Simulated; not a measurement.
# KMgBr3 (element-swapped structure): how the settings move a single-point run

How sensitive is a single-point run of KMgBr3 (element-swapped structure) to its settings? A reference run comes first, then four runs with altered input.

Computed with an electronic-structure code (reference: DFT r2SCAN, plane waves, PAW, scalar-relativistic, no spin polarisation, unless a step's input says otherwise).

### Step 1. The structure to begin with

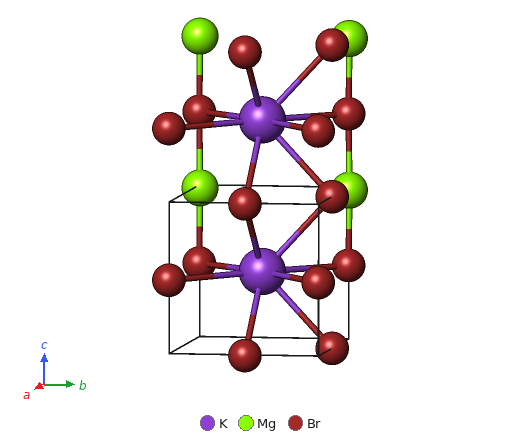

Start, viewed slightly off an axis; potassium purple, magnesium green, bromine red. 1×1×2 cells are drawn.

As a file:

```xyz
5
Lattice="4.8965 0.0230 -0.0017 0.0230 4.8311 0.0184 -0.0017 0.0184 4.8319" Properties=species:S:1:pos:R:3 pbc="T T T"
K     2.5010    2.5496    2.3969
Mg    0.0404    0.0405    4.7404
Br    2.4344    4.8032    4.8139
Br    4.8182    2.4738    4.8057
Br    4.8979    4.8484    2.3524
```

### Step 2. The reference run

The input, input.yaml:

```yaml
crystal:
  lattice:
    - [4.89649054, 0.02300429, -0.0016937]
    - [0.02300429, 4.83112246, 0.0183885]
    - [-0.0016937, 0.0183885, 4.83187141]
  atoms:
    - { symbol: K, position: [0.508485, 0.523451, 0.494242] }
    - { symbol: Mg, position: [0.008572, 0.004609, 0.981059] }
    - { symbol: Br, position: [0.492865, 0.988093, 0.99269] }
    - { symbol: Br, position: [0.981993, 0.503602, 0.993021] }
    - { symbol: Br, position: [0.995775, 0.99699, 0.483404] }
kpoints:
  mp_grid: { grid: [4, 4, 4], shift: [0.5, 0.0, 0.5] }
magnetization:
  spin_polarized: false
scf:
  occupations: { method: fermi_dirac }
hamiltonian:
  pseudopotentials: { kind: paw }
  xc: r2scan
basis:
  ecutwfc: 500
output:
  forces: true
  stress: true
  eigenvalues: true
  write_density: true
  write_potential: true
  elf: true
  volumetric_format: npy
```

Launch:

```bash
dft run input.yaml --threads 1 --pin off --max-ram 2560MiB --backend cpu --events-out ev --progress --plain --runs-dir out
```

Standard output (excerpt; [...] marks lines left out):

```text
Warning: RAYON_NUM_THREADS=1 ignored (pool sized by the plan → 1); use --threads N
[...]
Pseudopotentials: kind: paw
Pseudopotential: K, paw, valence charge 9, recommended cutoff 500 eV (meta_gga), K.paw
Pseudopotential: Mg, paw, valence charge 10, recommended cutoff 500 eV (meta_gga), Mg.paw
Pseudopotential: Br, paw, valence charge 7, recommended cutoff 500 eV (meta_gga), Br.paw
Functional definition: r2SCAN
[...]
Crystal: 5 atoms, lattice volume = 114.296 Å³
Basis set: ecut = 500 eV, 2929 PW (Γ), exchange–correlation on 144×144×144 points (64 copies of the dense FFT grid, shifted against one another)
Bands: 25, of which v1, the nominal top of the filled ones, is band 20 counted from 1 (19 counted from 0)
Symmetry: 1 space group operations
Space group: P1 (ITA 1), of the structure as read, at distance tolerance 4.9e-5 Å
k-points: 32 of 64 (time reversal used)
[...]
SCF iter   1: F=—  HF=-11855.039550 eV  |F-HF|=—  |Δ(HF+E_count)|=         —  Δρ=4.11e-3  dr2=1.26e-2  dr2_τ=2.31e-2  ethr=1.77e-3  ⟨swp⟩=7.4  Hψ=4328  notcnv=0
[...]
SCF iter   6: F=-11855.132076 eV  HF=-11855.132076 eV  |F-HF|=2.95e-9  |Δ(HF+E_count)|=   1.24e-7  Δρ=2.21e-6  dr2=4.37e-9  dr2_τ=8.62e-10  ethr=2.50e-10  ⟨swp⟩=14.7  Hψ=6587  notcnv=0
[...]
SCF converged after 6 iterations
Free energy (F): -11855.132076 eV
[...]
E sigma→0 (E₀):  -11855.132076 eV
Fermi energy:    7.469574 eV
[...]
--- Forces (eV/Å), atoms counted from 1 ---
  atom   1  K     -0.11179425    -0.21226697    -0.01331226
  atom   2  Mg    -0.57117708     0.07090492     0.02234824
  atom   3  Br     0.67001832     0.22104388    -0.05781109
  atom   4  Br     0.05715725    -0.20726282    -0.05155577
  atom   5  Br    -0.04446214     0.12766023     0.10019589
[...]
--- Stress (GPa, compression-positive) ---
       13.482792      -0.355232       0.062654
       -0.355232      14.298602      -0.190825
        0.062654      -0.190825      14.459481
  P = ⅓ Tr σ = 14.0803 GPa (140.803 kbar)
--- Band table (eV; the first three rows and the last of 32) ---
  k-point 0: bands = ["-72.1662", "-37.2837", "-37.2831", "-37.2816", "-24.6900", "-10.3198", "-8.9794", "-8.9006", "-7.4354", "-7.4247", "-7.4174", "0.6852", "0.8726", "1.0806", "3.4398", "3.6812", "3.8716", "4.0168", "4.3568", "4.4859", "9.8024", "11.4446", "11.5837", "11.6725", "12.0098"]
[...]
```

Wall time 24 s (1 thread of AMD EPYC 7R43 (Zen 3), shared host); peak memory 0.58 GiB.

### Step 3. Changing settings: scf.algorithm direct_min, eigensolver.kind davidson, ecutwfc 700 eV, basis.precision f64

Edit input.yaml of step 2 so:

```diff
@@ -17,2 +17,4 @@
   occupations: { method: fermi_dirac }
+  algorithm: direct_min
+  eigensolver: { kind: davidson }
 hamiltonian:
@@ -21,3 +23,4 @@
 basis:
-  ecutwfc: 500
+  ecutwfc: "700 eV"
+  precision: f64
 output:
@@ -26,5 +29 @@
   eigenvalues: true
-  write_density: true
-  write_potential: true
-  elf: true
-  volumetric_format: npy
```

Launch:

```bash
dft run input.yaml --threads 1 --pin off --max-ram 2560MiB --backend cpu --events-out ev --progress --plain --runs-dir out
```

Standard output (excerpt; [...] marks lines left out):

```text
Warning: RAYON_NUM_THREADS=1 ignored (pool sized by the plan → 1); use --threads N
[...]
[... 5 set-up lines as earlier in the session ...]
[...]
Crystal: 5 atoms, lattice volume = 114.296 Å³
Basis set: ecut = 700 eV, 4827 PW (Γ), exchange–correlation on 180×180×180 points (64 copies of the dense FFT grid, shifted against one another)
Bands: 25, of which v1, the nominal top of the filled ones, is band 20 counted from 1 (19 counted from 0)
[... 2 set-up lines as earlier in the session ...]
k-points: 32 of 64 (time reversal used)
[...]
SCF converged after 5 iterations
Stability not checked: this state was not tested for a lower state beside it, because a direct minimisation reached the state, and no test of it is asked (direct_minimisation; see scf.lower_state_search)
Free energy (F): -11855.140235 eV
[...]
E sigma→0 (E₀):  -11855.140235 eV
Fermi energy:    7.469340 eV
[...]
--- Forces (eV/Å), atoms counted from 1 ---
  atom   1  K     -0.11158600    -0.21187099    -0.01326020
  atom   2  Mg    -0.57070264     0.07087486     0.02221918
  atom   3  Br     0.66981203     0.22101605    -0.05789109
  atom   4  Br     0.05709843    -0.20763136    -0.05165227
  atom   5  Br    -0.04457585     0.12758397     0.10051880
[...]
--- Stress (GPa, compression-positive) ---
       13.483187      -0.355525       0.062621
       -0.355525      14.299552      -0.190958
        0.062620      -0.190958      14.460181
  P = ⅓ Tr σ = 14.0810 GPa (140.810 kbar)
--- Band table (eV; the first three rows and the last of 32) ---
[... band rows left out ...]
[...]
```

Wall time 77 s (1 thread of AMD EPYC 7R43 (Zen 3), shared host); peak memory 0.88 GiB.

Changing the solver, cutoff and arithmetic precision moves the energy by -1.6 meV/atom. More plane waves (700 against 500 eV) lower the energy, so the reference carries about that much basis error.

### Step 4. Changing settings: dispersion d3bj

Edit input.yaml of step 2 so:

```diff
@@ -20,2 +20,3 @@
   xc: r2scan
+  dispersion: d3bj
 basis:
@@ -26,5 +27 @@
   eigenvalues: true
-  write_density: true
-  write_potential: true
-  elf: true
-  volumetric_format: npy
```

Launch:

```bash
dft run input.yaml --threads 1 --pin off --max-ram 2560MiB --backend cpu --events-out ev --progress --plain --runs-dir out
```

Standard output (excerpt; [...] marks lines left out):

```text
Warning: the engine holds no damping parameters fitted to this dispersion correction and functional, so the run takes those fitted to r2scan beside the three-body term, which d3bj leaves out (hamiltonian.dispersion, under Limitations)
Warning: RAYON_NUM_THREADS=1 ignored (pool sized by the plan → 1); use --threads N
[...]
[... 5 set-up lines as earlier in the session ...]
[...]
Crystal: 5 atoms, lattice volume = 114.296 Å³
Basis set: ecut = 500 eV, 2929 PW (Γ), exchange–correlation on 144×144×144 points (64 copies of the dense FFT grid, shifted against one another)
Bands: 25, of which v1, the nominal top of the filled ones, is band 20 counted from 1 (19 counted from 0)
[... 2 set-up lines as earlier in the session ...]
k-points: 32 of 64 (time reversal used)
[...]
SCF iter   1: F=—  HF=-11855.776323 eV  |F-HF|=—  |Δ(HF+E_count)|=         —  Δρ=4.11e-3  dr2=1.26e-2  dr2_τ=2.31e-2  ethr=1.77e-3  ⟨swp⟩=7.4  Hψ=4328  notcnv=0
[...]
SCF iter   6: F=-11855.868848 eV  HF=-11855.868848 eV  |F-HF|=2.95e-9  |Δ(HF+E_count)|=   1.24e-7  Δρ=2.21e-6  dr2=4.37e-9  dr2_τ=8.64e-10  ethr=2.50e-10  ⟨swp⟩=10.7  Hψ=4055  notcnv=0
[...]
SCF converged after 6 iterations
Free energy (F): -11855.868848 eV
[...]
E sigma→0 (E₀):  -11855.868848 eV
Fermi energy:    7.469574 eV
[...]
--- Forces (eV/Å), atoms counted from 1 ---
  atom   1  K     -0.11166107    -0.21209071    -0.01322479
  atom   2  Mg    -0.57082498     0.07111656     0.02216976
  atom   3  Br     0.66980778     0.22078713    -0.05779748
  atom   4  Br     0.05665580    -0.20761715    -0.05153387
  atom   5  Br    -0.04423366     0.12788323     0.10025062
[...]
--- Stress (GPa, compression-positive) ---
       12.409559      -0.354480       0.062625
       -0.354480      13.224467      -0.190406
        0.062625      -0.190406      13.385513
  P = ⅓ Tr σ = 13.0065 GPa (130.065 kbar)
--- Band table (eV; the first three rows and the last of 32) ---
[... band rows left out ...]
[...]
```

Run time: 16 s. Hardware: 1 thread of AMD EPYC 7R43 (Zen 3), shared host; peak memory 0.58 GiB.

The energy moves by -147.4 meV/atom, nearly all of it the dispersion term itself (-147.4 meV/atom); that offset belongs to the model and is no gain or loss of stability; the pressure goes from 14.1 to 13.0 GPa. The damping parameters are borrowed, as the log notes.

### Step 5. Variant: occupations.method methfessel_paxton, occupations.width 0.005

Edit input.yaml of step 2 so:

```diff
@@ -16,3 +16,3 @@
 scf:
-  occupations: { method: fermi_dirac }
+  occupations: { method: methfessel_paxton, width: 0.005 }
 hamiltonian:
@@ -26,5 +26 @@
   eigenvalues: true
-  write_density: true
-  write_potential: true
-  elf: true
-  volumetric_format: npy
```

Launch:

```bash
dft run input.yaml --threads 1 --pin off --max-ram 2560MiB --backend cpu --events-out ev --progress --plain --runs-dir out
```

Standard output (excerpt; [...] marks lines left out):

```text
Warning: RAYON_NUM_THREADS=1 ignored (pool sized by the plan → 1); use --threads N
[...]
[... 5 set-up lines as earlier in the session ...]
[...]
Crystal: 5 atoms, lattice volume = 114.296 Å³
Basis set: ecut = 500 eV, 2929 PW (Γ), exchange–correlation on 144×144×144 points (64 copies of the dense FFT grid, shifted against one another)
Bands: 25, of which v1, the nominal top of the filled ones, is band 20 counted from 1 (19 counted from 0)
[... 2 set-up lines as earlier in the session ...]
k-points: 32 of 64 (time reversal used)
[...]
Free energy (F): -11855.132076 eV
[...]
E sigma→0 (E₀):  -11855.132076 eV
Fermi energy:    7.417062 eV
Step filling:    the computed levels leave a gap of 4.7707 eV = 954.1 smearing widths at the electron count; against every level under it full and every level over it empty, smearing changes F+E_penalty+E_count by +0.00e0 meV and its σ→0 estimate by +0.00e0 meV
[...]
--- Forces (eV/Å), atoms counted from 1 ---
  atom   1  K     -0.11179414    -0.21226698    -0.01331220
  atom   2  Mg    -0.57117554     0.07090483     0.02234728
  atom   3  Br     0.67001856     0.22104390    -0.05781108
  atom   4  Br     0.05715723    -0.20726307    -0.05155588
  atom   5  Br    -0.04446226     0.12766009     0.10019603
[...]
--- Stress (GPa, compression-positive) ---
       13.482791      -0.355232       0.062654
       -0.355232      14.298600      -0.190825
        0.062654      -0.190825      14.459478
  P = ⅓ Tr σ = 14.0803 GPa (140.803 kbar)
--- Band table (eV; the first three rows and the last of 32) ---
[... band rows left out ...]
[...]
```

Run time: 16 s. Hardware: 1 thread of AMD EPYC 7R43 (Zen 3), shared host; peak memory 0.58 GiB.

The changed input (smearing) leaves the energy the same to the digits printed.

### Step 6. The same system, input altered

Edit input.yaml of step 2 so:

```diff
@@ -12,3 +12,3 @@
 kpoints:
-  mp_grid: { grid: [4, 4, 4], shift: [0.5, 0.0, 0.5] }
+  mp_grid: { grid: [1, 1, 1], shift: [0.5, 0.0, 0.5] }
 magnetization:
```

Launch:

```bash
dft run input.yaml --threads 1 --pin off --max-ram 2560MiB --backend cpu --events-out ev --progress --plain --runs-dir out
```

Standard output (excerpt; [...] marks lines left out):

```text
Warning: RAYON_NUM_THREADS=1 ignored (pool sized by the plan → 1); use --threads N
[...]
[... 5 set-up lines as earlier in the session ...]
[...]
Crystal: 5 atoms, lattice volume = 114.296 Å³
Basis set: ecut = 500 eV, 2929 PW (Γ), exchange–correlation on 144×144×144 points (64 copies of the dense FFT grid, shifted against one another)
Bands: 25, of which v1, the nominal top of the filled ones, is band 20 counted from 1 (19 counted from 0)
[... 2 set-up lines as earlier in the session ...]
k-points: 1
[...]
SCF iter   1: F=—  HF=-11856.349177 eV  |F-HF|=—  |Δ(HF+E_count)|=         —  Δρ=8.22e-3  dr2=7.65e-2  dr2_τ=1.97e-2  ethr=1.77e-3  ⟨swp⟩=7.0  Hψ=132  notcnv=0
[...]
SCF iter   6: F=-11856.447588 eV  HF=-11856.447588 eV  |F-HF|=5.22e-9  |Δ(HF+E_count)|=   3.40e-7  Δρ=4.50e-6  dr2=2.10e-8  dr2_τ=2.78e-9  ethr=2.50e-10  ⟨swp⟩=15.0  Hψ=243  notcnv=0
[...]
SCF converged after 6 iterations
Free energy (F): -11856.447588 eV
[...]
E sigma→0 (E₀):  -11856.447588 eV
Fermi energy:    9.097560 eV
[...]
--- Forces (eV/Å), atoms counted from 1 ---
  atom   1  K     -0.20339744    -0.36523279    -0.03151069
  atom   2  Mg    -0.52961359     0.03178309     0.02188315
  atom   3  Br     0.74983816     0.41517731    -0.14091741
  atom   4  Br     0.11776366    -0.42901851     0.01672719
  atom   5  Br    -0.13483241     0.34723005     0.13369637
[...]
--- Stress (GPa, compression-positive) ---
        8.849377      -0.133381       0.075557
       -0.133382      15.753006      -0.019564
        0.075543      -0.019562       8.005412
  P = ⅓ Tr σ = 10.8693 GPa (108.693 kbar)
--- Band table (eV) ---
[... band rows left out ...]
```

Wall time 4.8 s (1 thread of AMD EPYC 7R43 (Zen 3), shared host); peak memory 0.53 GiB.

### Step 7. Can this result be trusted?

The run converged and reported no error. Convergence says nothing about whether the input makes sense.

The suspect setting: kpoints.mp_grid.grid is [1, 1, 1]. The zone is sampled at a single point, which suits only large cells or molecules.

The way back: set kpoints.mp_grid.grid to [4, 4, 4].

Changing the k-point mesh moves the energy by -263.1 meV/atom, and the pressure goes from 14.1 to 10.9 GPa, the gap on the mesh goes from 4.77 to 8.11 eV and the largest force goes from 0.71 to 0.87 eV/Å. The energy is not variational in the mesh, so the sign tells nothing. A gap read on a mesh depends on which points the mesh holds, and a coarse mesh shifts the density too. Cost: 4.8 s against 24 s.

### Step 8. All runs together

| run | ending | energy change | pressure (GPa) | gap (eV) | force (eV/Å) | cycles | time |
| --- | --- | --- | --- | --- | --- | --- | --- |
| reference | converged | 0 | 14.1 | 4.77 | 0.71 | 6 | 24 s |
| 1: scf.algorithm direct_min, eigensolver.kind davidson, ecutwfc 700 eV, basis.precision f64 | converged | -1.6 meV/atom | 14.1 | 4.77 | 0.71 | 5 | 77 s |
| 2: dispersion d3bj | converged | -147.4 meV/atom (offset of the dispersion model) | 13.0 | 4.77 | 0.71 | 6 | 16 s |
| 3: occupations.method methfessel_paxton, occupations.width 0.005 | converged | 0.0 meV/atom (σ→0) | 14.1 | 4.77 | 0.71 | 6 | 16 s |
| 4: mp_grid.grid [1, 1, 1] | converged | -263.1 meV/atom | 10.9 | 8.11 | 0.87 | 6 | 4.8 s |

Times don't compare one to one where runs were asked for different outputs or read a saved state (see the inputs); cycles may leave out searches for a lower state.

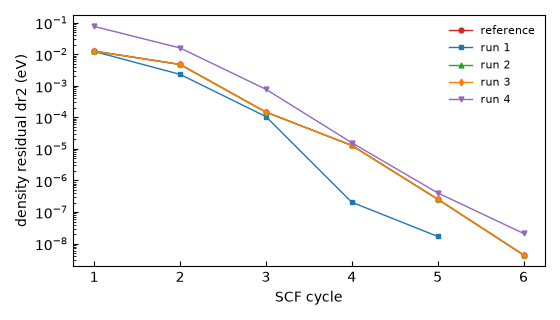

Residual by cycle in the longest SCF loop of each run; runs are numbered as in the table.

The structure is not at rest: the sound run finds 14 GPa, so these are no properties of the relaxed crystal. 

Caveats on the reference run: the structure is made up and not relaxed.

These are semilocal Kohn-Sham gaps, which aren't the measured quantity. Such gaps usually fall short of the measured ones.
